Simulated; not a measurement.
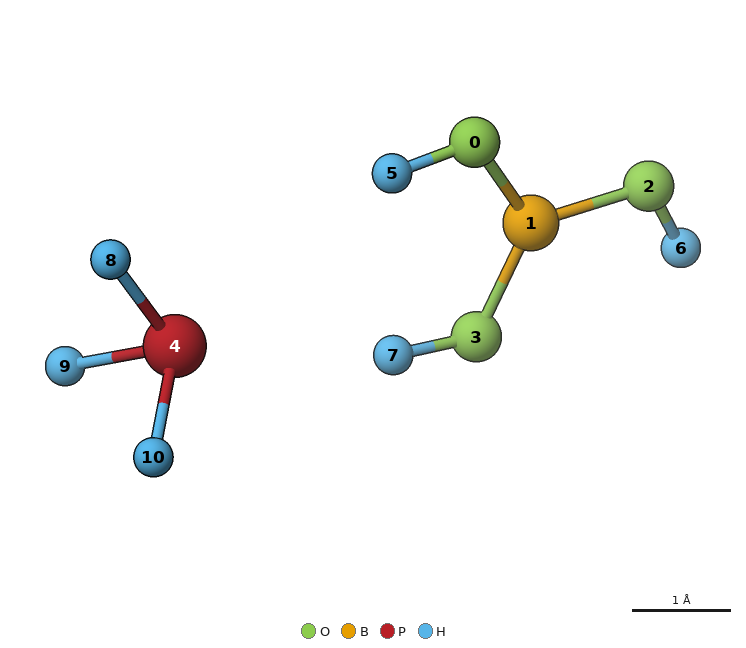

The structure as it stands in the input. Atoms are numbered from 0, in the order of the input.

Input:

```yaml
crystal:
  periodic: [false, false, false]
  atoms:
    - {symbol: O, position_ang: [-0.434726, 0.078790, 1.751785]}
    - {symbol: B, position_ang: [0.201035, -1.096049, 1.456302]}
    - {symbol: O, position_ang: [0.398176, -1.964171, 2.487327]}
    - {symbol: O, position_ang: [0.643492, -1.442588, 0.202178]}
    - {symbol: P, position_ang: [-0.291095, 1.426479, -1.754206]}
    - {symbol: H, position_ang: [-0.544151, 0.646341, 0.986181]}
    - {symbol: H, position_ang: [0.848974, -2.757852, 2.192932]}
    - {symbol: H, position_ang: [0.463529, -0.771740, -0.464065]}
    - {symbol: H, position_ang: [-0.861202, 2.687674, -1.453809]}
    - {symbol: H, position_ang: [0.773929, 1.958430, -2.519493]}
    - {symbol: H, position_ang: [-1.132561, 1.177885, -2.864533]}
basis:
  gaussian: {orbitals: "6-31G*"}
hamiltonian: {xc: {name: PBE}, dispersion: d3bj}
md: {timestep: 0.5 fs, n_steps: 30, ensemble: nvt_langevin, temperature: 700, initial_velocities: maxwell_boltzmann, friction: 0.01, seed: 468}
```

Command:

```sh
dft run in.yaml --threads 4 --pin off --events-out ev --progress --plain --max-ram 10444MiB
```

Output (its end):

```
mean field -16193.99689745 eV, -595.1184092960 hartree, gradient 2.5e-5 eV, S^2 0.000000; 1 other end points of the search recorded, 0 dependent functions left out
the calculation of the forces begins
reference -16193.99692913 eV, -595.1184104600 hartree; 25, 25 occupied and 66, 66 virtual orbitals, 1036 factors
md step    30: t =    15.00 fs  T =   341.4 K  F+E_penalty+E_count = -16194.16397963 eV  E_kin = 0.485428 eV  (30 SCF iters)
Total energy: -16194.16401130 eV, -595.1245506167 hartree
Atom 0 at    -0.531507     0.109059     1.825161 Å, force     0.366718    -0.055238    -1.627376 eV/Å
Atom 1 at     0.137936    -1.073068     1.386412 Å, force    -0.222158     0.367597     3.642873 eV/Å
Atom 2 at     0.507781    -1.978012     2.440154 Å, force    -0.187702     1.044297    -0.936206 eV/Å
Atom 3 at     0.619938    -1.469891     0.199273 Å, force     0.510266     0.311168    -1.822405 eV/Å
Atom 4 at    -0.279315     1.459406    -1.759936 Å, force    -0.583994     0.359558    -0.029602 eV/Å
Atom 5 at    -0.693321     0.829680     1.126318 Å, force     0.283347    -1.540215     0.858782 eV/Å
Atom 6 at     1.337643    -2.357688     2.061562 Å, force    -0.550225    -0.241872     0.309488 eV/Å
Atom 7 at     0.746387    -0.706421    -0.394110 Å, force    -0.237391     0.094044    -0.434949 eV/Å
Atom 8 at    -0.935038     2.732790    -1.484765 Å, force     0.210736    -0.431256    -0.036085 eV/Å
Atom 9 at     0.760441     2.078943    -2.495327 Å, force     0.285903     0.135101    -0.161978 eV/Å
Atom 10 at    -1.078570     1.222703    -2.938929 Å, force     0.124501    -0.043182     0.237458 eV/Å
Dipole moment:     0.155584     0.663062    -0.967056 e Å
```

The run converged.

The run behind this (11 atoms in its input) needed 26 s (wall time) on 4 threads of Arm Neoverse V1. The host was shared, and the program was a development build.
